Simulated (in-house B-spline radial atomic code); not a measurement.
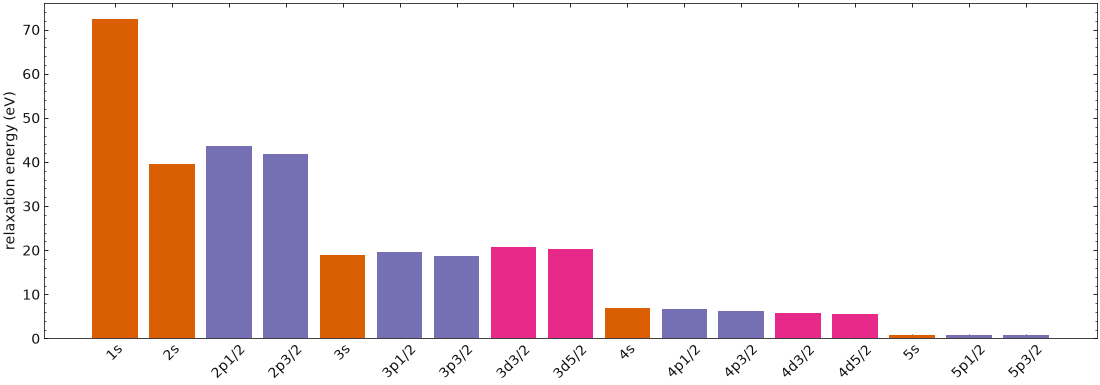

The neodymium ion Nd³⁺; electrons: [Xe] 4f3 (open shells shared over both j by 2j + 1). Computed with an in-house B-spline radial code: Dirac-Hartree-Fock, average of configuration, Fermi nucleus, basis-set limit. One electron is taken from each of the shells shown in turn, and the ion is relaxed; bars are coloured by l. The plot shows the relaxation energy, Koopmans' value −ε less the difference of self-consistent energies.

**Which hole relaxes most, and what are the binding energies?**

Among the shells shown the largest bar is that of 1s. 1s: −ε = 43.85 keV, relaxed 43.78 keV, relaxation 72.4 eV; 2s: −ε = 7230 eV, relaxed 7191 eV, relaxation 39.6 eV; 2p1/2: −ε = 6824 eV, relaxed 6780 eV, relaxation 43.6 eV; 2p3/2: −ε = 6302 eV, relaxed 6261 eV, relaxation 41.7 eV; 3s: −ε = 1642 eV, relaxed 1623 eV, relaxation 18.9 eV; 3p1/2: −ε = 1467 eV, relaxed 1448 eV, relaxation 19.5 eV; 3p3/2: −ε = 1361 eV, relaxed 1342 eV, relaxation 18.7 eV; 3d3/2: −ε = 1062 eV, relaxed 1041 eV, relaxation 20.7 eV.

Timing: 18 timed runs behind this needed 1.2 to 1.8 s of wall time each (median 1.2 s), on one thread (processor not recorded).
